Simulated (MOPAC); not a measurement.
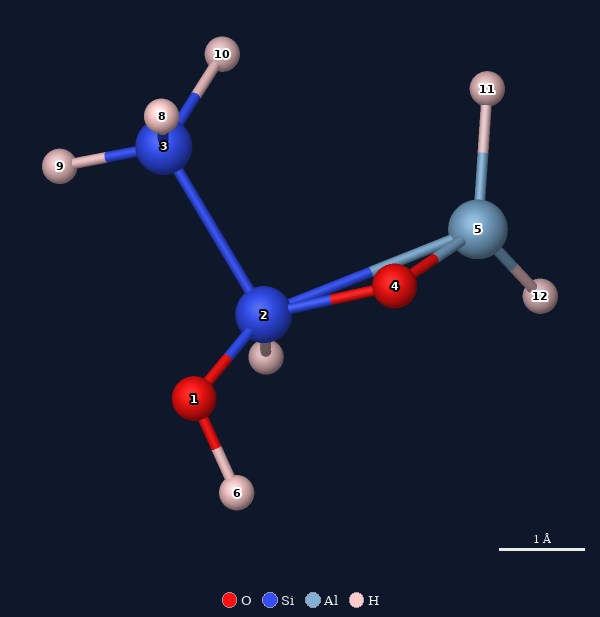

Figure 1. The starting structure (ball-and-stick view, seen at a tilt; atoms are numbered from 1 in the order of the input). Sticks mark near contacts.

**Run report: AlSi2H7O2, geometry relaxation (part 1 of 4)**

The run: geometry relaxation of AlSi2H7O2. Method and program: PM7, closed shell, dispersion built in, COSMO solvent dmso (MOPAC 23.2.5).

The atoms were displaced at random from an optimised geometry.

Input (calc.mop)
```
SINGLET EPS=46.8 LBFGS CYCLES=300 GNORM=0.05 PM7 AUX(PRECISION=9) THREADS=1
AlH7O2Si2, PM7

O -2.087623 1 -0.475236 1 1.101095 1
Si -0.769165 1 0.086689 1 0.471786 1
Si 0.683434 1 -1.726687 1 0.619119 1
O -0.816593 1 0.496895 1 -1.136623 1
Al 0.453673 1 1.537819 1 -1.626571 1
H -2.848682 1 0.503000 1 1.186664 1
H -0.244289 1 1.336972 1 1.315904 1
H 0.197106 1 -2.741539 1 -0.060591 1
H 0.899753 1 -1.906359 1 2.000202 1
H 2.135193 1 -1.230802 1 0.102000 1
H 1.864766 1 0.880540 1 -2.246566 1
H 0.508791 1 3.093478 1 -1.431100 1
```

Launched with:
```bash
mopac calc.mop
```

The program's output
```
MOPAC v23.2.5
PM7 CALCULATION RESULTS

 *  PM7        - The PM7 Hamiltonian to be used
 *  SINGLET    - SPIN STATE DEFINED AS A SINGLET
 *  EPS=46.8   - USE COSMO IMPLICIT SOLVATION MODEL
 *  LBFGS      - USE THE LBFGS GEOMETRY OPTIMIZER
 *  THREADS=1  - MULTI-THREADING NOT USED
 *  CYCLES=    - DO A MAXIMUM OF 300 STEPS
 *  GNORM      - EXIT WHEN GRADIENT NORM DROPS BELOW 0.050
 *  AUX        - OUTPUT AUXILIARY INFORMATION
SINGLET EPS=46.8 LBFGS CYCLES=300 GNORM=0.05 PM7 AUX(PRECISION=9) THREADS=1
 AlH7O2Si2, PM7

   ATOM   CHEMICAL          X               Y               Z
  NUMBER   SYMBOL      (ANGSTROMS)     (ANGSTROMS)     (ANGSTROMS)

     1       O         -2.08762300  *  -0.47523600  *   1.10109500  *
     2      Si         -0.76916500  *   0.08668900  *   0.47178600  *
     3      Si          0.68343400  *  -1.72668700  *   0.61911900  *
     4       O         -0.81659300  *   0.49689500  *  -1.13662300  *
     5      Al          0.45367300  *   1.53781900  *  -1.62657100  *
     6       H         -2.84868200  *   0.50300000  *   1.18666400  *
     7       H         -0.24428900  *   1.33697200  *   1.31590400  *
     8       H          0.19710600  *  -2.74153900  *  -0.06059100  *
     9       H          0.89975300  *  -1.90635900  *   2.00020200  *
    10       H          2.13519300  *  -1.23080200  *   0.10200000  *
    11       H          1.86476600  *   0.88054000  *  -2.24656600  *
    12       H          0.50879100  *   3.09347800  *  -1.43110000  *

          CARTESIAN COORDINATES

    NO.       ATOM           X           Y           Z

     1         O         -2.0876     -0.4752      1.1011
     2        Si         -0.7692      0.0867      0.4718
     3        Si          0.6834     -1.7267      0.6191
     4         O         -0.8166      0.4969     -1.1366
     5        Al          0.4537      1.5378     -1.6266
     6         H         -2.8487      0.5030      1.1867
     7         H         -0.2443      1.3370      1.3159
     8         H          0.1971     -2.7415     -0.0606
     9         H          0.8998     -1.9064      2.0002
    10         H          2.1352     -1.2308      0.1020
    11         H          1.8648      0.8805     -2.2466
    12         H          0.5088      3.0935     -1.4311

           Empirical Formula: H7 O2 Si2 Al  =    12 atoms

      MOLECULAR POINT GROUP   :   C1

 SINGLET STATE CALCULATION

      RHF CALCULATION, NO. OF DOUBLY OCCUPIED LEVELS = 15

          Geometry optimization using L-BFGS
 CYCLE:     1 TIME:   0.035 TIME LEFT:  2.00D  GRAD.:   222.767 HEAT: -119.7520
 CYCLE:     2 TIME:   0.012 TIME LEFT:  2.00D  GRAD.:   220.955 HEAT: -120.2438
 CYCLE:     3 TIME:   0.016 TIME LEFT:  2.00D  GRAD.:   122.794 HEAT: -147.8740
 CYCLE:     4 TIME:   0.012 TIME LEFT:  2.00D  GRAD.:   221.075 HEAT: -120.2444
 CYCLE:     5 TIME:   0.012 TIME LEFT:  2.00D  GRAD.:   123.074 HEAT: -147.8535
 CYCLE:     6 TIME:   0.012 TIME LEFT:  2.00D  GRAD.:    43.835 HEAT: -153.8552
 CYCLE:     7 TIME:   0.012 TIME LEFT:  2.00D  GRAD.:    36.995 HEAT: -155.5336
 CYCLE:     8 TIME:   0.016 TIME LEFT:  2.00D  GRAD.:    52.092 HEAT: -160.7331
 CYCLE:     9 TIME:   0.012 TIME LEFT:  2.00D  GRAD.:   108.649 HEAT: -159.9977
 CYCLE:    10 TIME:   0.012 TIME LEFT:  2.00D  GRAD.:    24.357 HEAT: -163.1180
[... 161 lines of further cycles ...]
 CYCLE:   172 TIME:   0.012 TIME LEFT:  2.00D  GRAD.:     1.573 HEAT: -181.7079
 CYCLE:   173 TIME:   0.012 TIME LEFT:  2.00D  GRAD.:     2.009 HEAT: -181.7076
 CYCLE:   174 TIME:   0.012 TIME LEFT:  2.00D  GRAD.:     1.327 HEAT: -181.7950
 CYCLE:   175 TIME:   0.012 TIME LEFT:  2.00D  GRAD.:     1.209 HEAT: -181.7920
 CYCLE:   176 TIME:   0.016 TIME LEFT:  2.00D  GRAD.:     2.437 HEAT: -181.7784
 CYCLE:   177 TIME:   0.016 TIME LEFT:  2.00D  GRAD.:     1.380 HEAT: -181.7740
 CYCLE:   178 TIME:   0.012 TIME LEFT:  2.00D  GRAD.:     3.664 HEAT: -181.7195
 CYCLE:   179 TIME:   0.012 TIME LEFT:  2.00D  GRAD.:     1.464 HEAT: -181.7708
 CYCLE:   180 TIME:   0.012 TIME LEFT:  2.00D  GRAD.:     1.002 HEAT: -181.7834
 CYCLE:   181 TIME:   0.012 TIME LEFT:  2.00D  GRAD.:     0.587 HEAT: -181.7762

           HEAT OF FORMATION IS ESSENTIALLY STATIONARY

          CURRENT BEST VALUE OF HEAT OF FORMATION =   -181.831406

 SINGLET EPS=46.8 LBFGS CYCLES=300 GNORM=0.05 PM7 AUX(PRECISION=9) THREADS=1
 AlH7O2Si2, PM7

  O    -1.71100713 +1   0.26525363 +1   1.34045518 +1
 Si    -0.18173635 +1   0.34459195 +1   0.92804807 +1
 Si     0.68745952 +1  -1.70495863 +1   1.01150830 +1
  O    -0.02951996 +1   0.88215387 +1  -0.59385463 +1
 Al     0.05155680 +1   1.27886099 +1  -2.18145020 +1
  H    -2.31797594 +1   0.98199722 +1   1.61091217 +1
  H     0.56084226 +1   1.27831545 +1   1.78736807 +1
  H    -0.03919535 +1  -2.60700205 +1   0.11771515 +1
  H     0.65115985 +1  -2.25839483 +1   2.36636504 +1
  H     2.08935343 +1  -1.68077692 +1   0.58510468 +1
  H    -0.40405213 +1   0.61606479 +1  -3.56350559 +1
  H     0.61948539 +1   2.45866038 +1  -3.09739141 +1

 -------------------------------------------------------------------------------
 SINGLET EPS=46.8 LBFGS CYCLES=300 GNORM=0.05 PM7 AUX(PRECISION=9) THREADS=1
 AlH7O2Si2, PM7

     HERBERTS TEST WAS SATISFIED IN BFGS
     SCF FIELD WAS ACHIEVED

                              PM7 CALCULATION

          FINAL HEAT OF FORMATION =       -181.83141 KCAL/MOL =    -760.78260 KJ/MOL
          VAN DER WAALS AREA      =        167.29 SQUARE ANGSTROMS

          DIELECTRIC ENERGY       =         -0.52268 EV
          COSMO AREA              =        167.29 SQUARE ANGSTROMS
          COSMO VOLUME            =        167.71 CUBIC ANGSTROMS

          GRADIENT NORM           =          1.63888          =       0.47310 PER ATOM
          IONIZATION POTENTIAL    =         10.854865 EV
          HOMO LUMO ENERGIES (EV) =        -10.855 -0.705
          NO. OF FILLED LEVELS    =         15
          MOLECULAR WEIGHT        =        122.2066         POINT GROUP:  C1

          MOLECULAR DIMENSIONS (Angstroms)

            Atom       Atom       Distance
            H    12    H     9     7.21833
            H    10    H     6     5.15762
            H     7    H    11     3.90732

          SCF CALCULATIONS        =        184

          WALL-CLOCK TIME         =      2.230 SECONDS
          COMPUTATION TIME        =      2.225 SECONDS

   ATOM   CHEMICAL          X               Y               Z
  NUMBER   SYMBOL      (ANGSTROMS)     (ANGSTROMS)     (ANGSTROMS)

     1       O         -1.71100713  *   0.26525363  *   1.34045518  *
     2      Si         -0.18173635  *   0.34459195  *   0.92804807  *
     3      Si          0.68745952  *  -1.70495863  *   1.01150830  *
     4       O         -0.02951996  *   0.88215387  *  -0.59385463  *
     5      Al          0.05155680  *   1.27886099  *  -2.18145020  *
     6       H         -2.31797594  *   0.98199722  *   1.61091217  *
     7       H          0.56084226  *   1.27831545  *   1.78736807  *
     8       H         -0.03919535  *  -2.60700205  *   0.11771515  *
     9       H          0.65115985  *  -2.25839483  *   2.36636504  *
    10       H          2.08935343  *  -1.68077692  *   0.58510468  *
    11       H         -0.40405213  *   0.61606479  *  -3.56350559  *
    12       H          0.61948539  *   2.45866038  *  -3.09739141  *

                             CARTESIAN COORDINATES

   1    O       -1.711007128     0.265253629     1.340455184
   2   Si       -0.181736353     0.344591952     0.928048065
   3   Si        0.687459520    -1.704958630     1.011508303
   4    O       -0.029519955     0.882153869    -0.593854632
   5   Al        0.051556797     1.278860993    -2.181450196
   6    H       -2.317975942     0.981997221     1.610912165
   7    H        0.560842258     1.278315445     1.787368075
   8    H       -0.039195349    -2.607002050     0.117715153
   9    H        0.651159854    -2.258394828     2.366365040
  10    H        2.089353431    -1.680776924     0.585104685
  11    H       -0.404052127     0.616064789    -3.563505585
  12    H        0.619485392     2.458660380    -3.097391413

           Empirical Formula: H7 O2 Si2 Al  =    12 atoms

      MOLECULAR POINT GROUP   :   C1

                  EIGENVALUES
 -31.35903 -29.83942 -20.21392 -17.98817 -17.24516 -16.32337 -15.77169 -14.81048
 -13.35057 -12.97951 -12.64384 -12.62392 -12.53912 -12.52318 -10.85486  -0.70530
   0.32876   0.71036   1.37914   2.34051   2.53898   2.54541   3.24246   4.38094
   5.14562   6.36007   8.37567  16.78903  17.41134  18.09411  19.57406  19.78854
  20.42428  20.63962  20.80778  20.99158  21.60034  23.62054  24.28300  24.50411
  25.21649  25.91483

              NET ATOMIC CHARGES AND DIPOLE CONTRIBUTIONS

  ATOM NO.   TYPE          CHARGE      No. of ELECS.   s-Pop       p-Pop       d-Pop
    1          O          -0.710970        6.7110     1.69364     5.01733
    2         Si           0.394727        3.6053     0.84862     2.44943     0.30722
    3         Si           0.014360        3.9856     0.90858     2.98078     0.09628
    4          O          -0.386728        6.3867     1.57407     4.81265
    5         Al           0.286239        2.7138     0.24166     1.73008     0.74202
    6          H           0.427565        0.5724     0.57244
    7          H           0.112838        0.8872     0.88716
    8          H           0.038576        0.9614     0.96142
    9          H           0.037094        0.9629     0.96291
   10          H           0.040544        0.9595     0.95946
   11          H          -0.130745        1.1307     1.13074
   12          H          -0.123500        1.1235     1.12350
 DIPOLE           X         Y         Z       TOTAL
 POINT-CHG.     1.617    -0.599     4.265     4.601
 HYBRID        -1.652     0.609     1.164     2.111
 SUM           -0.035     0.010     5.429     5.429

          ATOMIC ORBITAL ELECTRON POPULATIONS

     Atom    s        px        py        pz      x^2-y^2     xz        z^2       yz        xy
    1  O   1.69364   1.52253   1.65287   1.84193
    2 Si   0.84862   0.65382   1.13548   0.66013   0.05173   0.07793   0.06913   0.05650   0.05193
    3 Si   0.90858   1.01258   0.94017   1.02803   0.02478   0.01248   0.02271   0.02273   0.01358
    4  O   1.57407   1.64680   1.64880   1.51705
    5 Al   0.24166   0.29763   0.63490   0.79756   0.03491   0.16134   0.21256   0.27537   0.05783
    6  H   0.57244
    7  H   0.88716
    8  H   0.96142
    9  H   0.96291
   10  H   0.95946
   11  H   1.13074
   12  H   1.12350

 *                    *
 * JOB ENDED NORMALLY *
 *                    *

 TOTAL JOB TIME:             2.23 SECONDS

 == MOPAC DONE ==
```

Trajectory as extended XYZ (Å, eV, eV/Å), 67 of the 181 frames kept, from step=0 to step=180
```
12
Properties=species:S:1:pos:R:3:forces:R:3 step=0 energy=-5.19294
O    -2.0876   -0.4752    1.1011   -2.9698   3.4644   0.0706
Si   -0.7692    0.0867    0.4718    1.2033  -0.3765   1.1229
Si    0.6834   -1.7267    0.6191    2.5907   4.4450   0.1884
O    -0.8166    0.4969   -1.1366    0.6806   0.5601   0.6909
Al    0.4537    1.5378   -1.6266    0.2862  -1.5322  -1.2518
H    -2.8487    0.5030    1.1867    2.0228  -3.1554  -0.1264
H    -0.2443    1.3370    1.3159   -0.3848  -1.3184  -1.1350
H     0.1971   -2.7415   -0.0606   -1.0087  -2.5933  -1.5808
H     0.8998   -1.9064    2.0002    0.1380  -0.4758   1.0094
H     2.1352   -1.2308    0.1020   -2.0482  -0.7951   0.5513
H     1.8648    0.8805   -2.2466   -1.1162   1.2825   0.6773
H     0.5088    3.0935   -1.4311    0.6061   0.4948  -0.2168
12
Properties=species:S:1:pos:R:3:forces:R:3 step=3 energy=-5.21429
O    -2.0883   -0.4744    1.1011   -2.9528   3.4544   0.0665
Si   -0.7689    0.0866    0.4720    1.1935  -0.3775   1.1174
Si    0.6840   -1.7257    0.6192    2.5615   4.3969   0.1741
O    -0.8164    0.4970   -1.1365    0.6780   0.5555   0.6978
Al    0.4537    1.5375   -1.6269    0.2862  -1.5082  -1.2541
H    -2.8482    0.5023    1.1866    2.0122  -3.1435  -0.1252
H    -0.2444    1.3367    1.3156   -0.3825  -1.3136  -1.1298
H     0.1969   -2.7421   -0.0610   -0.9924  -2.5572  -1.5566
H     0.8998   -1.9065    2.0004    0.1378  -0.4747   1.0047
H     2.1347   -1.2310    0.1021   -2.0353  -0.7889   0.5475
H     1.8645    0.8808   -2.2464   -1.1105   1.2779   0.6751
H     0.5089    3.0936   -1.4311    0.6042   0.4791  -0.2174
12
Properties=species:S:1:pos:R:3:forces:R:3 step=5 energy=-6.67179
O    -2.1535   -0.3556    1.0818   -0.5118   0.3229  -0.1198
Si   -0.7406    0.0637    0.5159    0.3282  -0.0785   0.1888
Si    0.7330   -1.6156    0.6197   -0.2807  -0.1805   0.2326
O    -0.7762    0.5167   -1.0777    0.1186  -0.1215   0.6963
Al    0.4370    1.5102   -1.6930   -0.1681   0.3714  -0.9341
H    -2.8127    0.4033    1.1931   -0.2163  -0.3620   0.1446
H    -0.2559    1.2753    1.2680    0.0602  -0.3677  -0.1375
H     0.1863   -2.7910   -0.0873    0.2135   0.1817   0.1031
H     0.9074   -1.9287    2.0332    0.0891  -0.1926   0.1165
H     2.0669   -1.2547    0.1155   -0.1796  -0.0147  -0.0697
H     1.8375    0.9433   -2.2229    0.0522   0.6483   0.1002
H     0.5471    3.0879   -1.4511    0.4947  -0.2068  -0.3211
12
Properties=species:S:1:pos:R:3:forces:R:3 step=8 energy=-6.93816
O    -2.2067   -0.3085    1.0172   -1.1559  -0.1920   0.3033
Si   -0.7593    0.0133    0.5830    1.2875   1.0450  -0.3353
Si    0.7094   -1.6473    0.6961   -0.2901   0.0499   0.0193
O    -0.6639    0.5458   -0.9557    1.1248   1.1284  -1.3456
Al    0.3599    1.5580   -1.9299   -2.2308  -1.7899   1.5403
H    -2.9246    0.3423    1.2469    0.0805  -0.2373  -0.0376
H    -0.2102    1.2138    1.2932   -0.1369  -0.4462   0.2711
H     0.2279   -2.7830   -0.0769   -0.0300  -0.2151   0.0445
H     0.9392   -2.0007    2.0878    0.0735  -0.1934   0.1285
H     1.9896   -1.2645    0.1058    0.0854   0.0816   0.0231
H     1.8275    1.1497   -2.2024    1.0710  -0.2092  -0.4706
H     0.6876    3.0360   -1.5697    0.1209   0.9782  -0.1409
12
Properties=species:S:1:pos:R:3:forces:R:3 step=11 energy=-7.13215
O    -2.2320   -0.3202    1.0119    0.1626   0.1064  -0.1403
Si   -0.7466    0.0497    0.5760   -0.1001  -0.0818   0.1085
Si    0.6957   -1.6564    0.7051   -0.0530   0.1999   0.0763
O    -0.6393    0.5634   -0.9757   -0.3119  -0.1814   0.2523
Al    0.3314    1.5389   -1.9122    0.6335   0.2923   0.0186
H    -2.9384    0.3300    1.2520    0.0627  -0.1328  -0.0316
H    -0.2057    1.1977    1.3369   -0.0936  -0.1429   0.2807
H     0.2295   -2.7961   -0.0697   -0.0733  -0.1827   0.0365
H     0.9469   -2.0232    2.1003   -0.0074  -0.1023  -0.0592
H     1.9830   -1.2601    0.1099   -0.0838   0.0072   0.1048
H     1.8517    1.1717   -2.2302   -0.0263   0.0617  -0.2959
H     0.7002    3.0593   -1.6089   -0.1094   0.1565  -0.3507
12
Properties=species:S:1:pos:R:3:forces:R:3 step=14 energy=-7.34014
O    -2.2703   -0.3072    0.8940   -0.1849   0.1921  -0.0123
Si   -0.7674    0.0938    0.6177    0.2542  -0.7158   0.9821
Si    0.6195   -1.6982    0.7872   -0.0782  -0.1503   0.2147
O    -0.5182    0.6768   -0.8740    0.1589   0.4125  -0.0548
Al    0.4268    1.5945   -1.8792    1.4276   0.9473  -0.2815
H    -3.0330    0.1943    1.2749    0.3114  -0.1143  -0.1770
H    -0.2270    1.0248    1.6716   -0.3263  -0.1965  -0.4658
H     0.2199   -2.8854    0.0255   -0.1462   0.1296   0.0349
H     0.9717   -2.1941    2.1445   -0.2752   0.3070  -0.3414
H     1.8643   -1.2401    0.1885    0.2594   0.0352  -0.0411
H     1.9372    1.4014   -2.5073   -0.9889  -0.0345   0.2211
H     0.7528    3.1942   -2.0320   -0.4116  -0.8123  -0.0789
12
Properties=species:S:1:pos:R:3:forces:R:3 step=16 energy=-7.51491
O    -2.2706   -0.2990    0.8659    0.1009  -0.1939  -0.2060
Si   -0.7515    0.0549    0.6598    0.0394  -0.0346  -0.4403
Si    0.6042   -1.7130    0.7992    0.1469  -0.0491  -0.2320
O    -0.4522    0.7555   -0.8127    0.3596   0.0438   0.5246
Al    0.5111    1.6403   -1.8318    0.0235   0.0986   0.1375
H    -3.0218    0.1643    1.2559   -0.1109   0.1288   0.0197
H    -0.2765    0.9590    1.7109    0.0007   0.1938   0.0979
H     0.1913   -2.8992    0.0545   -0.1243   0.0413  -0.0818
H     0.9448   -2.2028    2.1298   -0.1271   0.1166   0.1699
H     1.8614   -1.2334    0.2132    0.0839  -0.0858   0.0009
H     1.9190    1.4247   -2.5831   -0.2715  -0.0162   0.0660
H     0.7171    3.2036   -2.1502   -0.1211  -0.2434  -0.0566
12
Properties=species:S:1:pos:R:3:forces:R:3 step=19 energy=-7.61953
O    -2.2614   -0.3136    0.7918   -0.4174  -0.1218  -0.0997
Si   -0.7406    0.0344    0.6755    0.3691   0.1331   0.0262
Si    0.6058   -1.7364    0.7898    0.0402  -0.0057  -0.1035
O    -0.3155    0.8491   -0.6783    0.0682  -0.1208   0.2413
Al    0.5867    1.6992   -1.7552   -0.1925  -0.0673  -0.0475
H    -3.0134    0.1361    1.2342    0.1042  -0.0177  -0.1422
H    -0.3322    0.9031    1.7785    0.0314   0.1379   0.2448
H     0.1411   -2.9180    0.0661    0.0006   0.0684  -0.1048
H     0.8958   -2.1985    2.1430   -0.0653   0.0570   0.1321
H     1.8752   -1.2446    0.2375    0.0410  -0.1898  -0.0291
H     1.8729    1.4535   -2.6685    0.0494  -0.0427  -0.0327
H     0.6621    3.1905   -2.3032   -0.0290   0.1694  -0.0850
12
Properties=species:S:1:pos:R:3:forces:R:3 step=22 energy=-7.67964
O    -2.2642   -0.3380    0.6833    0.1980   0.2496   0.1035
Si   -0.7117    0.0372    0.7285    0.0561   0.0940   0.0049
Si    0.6080   -1.7602    0.7884    0.0197   0.1102   0.0410
O    -0.1683    0.9163   -0.5354    0.0367   0.1487  -0.3070
Al    0.6089    1.7523   -1.7235   -0.1987  -0.0383   0.1031
H    -2.9942    0.1102    1.1906    0.1933  -0.0973  -0.2563
H    -0.3774    0.8761    1.8921   -0.1222  -0.0696   0.0963
H     0.1028   -2.9175    0.0475    0.0450   0.0906  -0.0254
H     0.8383   -2.1823    2.1722   -0.0008  -0.0425  -0.0191
H     1.9005   -1.3051    0.2463   -0.0645  -0.2149   0.0258
H     1.8256    1.4775   -2.7329   -0.0566  -0.0878   0.0875
H     0.6082    3.1884   -2.4459   -0.1060  -0.1427   0.1458
```
